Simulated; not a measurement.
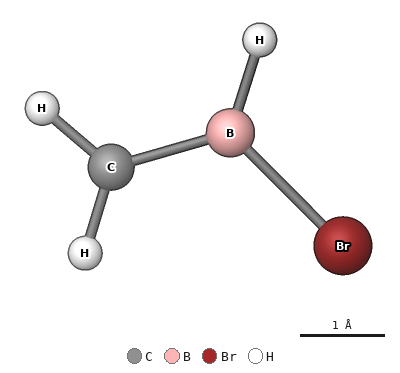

Starting structure of CH3BBr (multiplicity 2). Style: ball-and-stick. Shown at a tilt.

The run was meant to prepare an end point of a later path (hydrogen shift) calculation, from a guessed geometry; whether the relaxed structure still is that end point isn't judged here.

All numbers below come from an electronic-structure code, UKS BHLYP/def2-SVP.

Input
```yaml
crystal:
  periodic: [false, false, false]
  atoms:
    - { symbol: C, position_ang: [-0.43805, -0.12103, -0.67871] }
    - { symbol: B, position_ang: [0.51992, 0.00091, 0.45758] }
    - { symbol: Br, position_ang: [-0.06107, 0.86647, 2.04448] }
    - { symbol: H, position_ang: [-1.45025, 0.25516, -0.64663] }
    - { symbol: H, position_ang: [-0.18893, -0.59775, -1.61396] }
    - { symbol: H, position_ang: [1.61838, -0.40376, 0.43724] }
magnetization:
  spin_polarized: true
  initial_magnetization: 1
basis:
  gaussian: { orbitals: def2-SVP }
hamiltonian:
  xc: { name: BHLYP }
relax:
  f_tol: 0.02
  max_steps: 50
```

Command:
```bash
dft run input.yaml --threads 2 --pin off --max-ram 3072MiB --backend cpu --events-out ev --progress --plain --runs-dir out
```

Q: Where does the relaxation end?

A: Br3 moves most after the best rigid fit: 0.042 Å. Largest moves by element: Br 0.042 Å, H 0.028 Å, C 0.025 Å, B 0.011 Å. Some distances before and after: C1–B2 1.491 → 1.518 Å, B2–H6 1.171 → 1.193 Å, B2–Br3 1.899 → 1.918 Å, C1–H4 1.080 → 1.087 Å. Over 3 accepted moves (4 points after the start) the energy falls by 0.029 eV. The largest force component goes from 0.58 to 0.0082 eV/Å. The line search rejected the trial step at point 2 of the run, counted from 0. Cost: 9.2 s on 2 threads of Intel(R) Xeon(R) 6975P-C (Granite Rapids) (shared host), peak memory 0.21 GiB.

History of the run:

```json
{"step": "0", "E − E(0), eV": "0.0000", "largest force component, eV/Å": "0.5840", "note": ""}
{"step": "1", "E − E(0), eV": "-0.0268", "largest force component, eV/Å": "0.2064", "note": ""}
{"step": "2", "E − E(0), eV": "-0.0213", "largest force component, eV/Å": "0.3015", "note": "rejected"}
{"step": "3", "E − E(0), eV": "-0.0285", "largest force component, eV/Å": "0.1815", "note": ""}
{"step": "4", "E − E(0), eV": "-0.0294", "largest force component, eV/Å": "0.0082", "note": ""}
```

Final geometry:

```xyz
6

C    -0.4557   -0.1231   -0.6964
B     0.5134    0.0066    0.4648
Br   -0.0439    0.8752    2.0820
H    -1.4729    0.2577   -0.6629
H    -0.1731   -0.6093   -1.6271
H     1.6322   -0.4072    0.4397
```
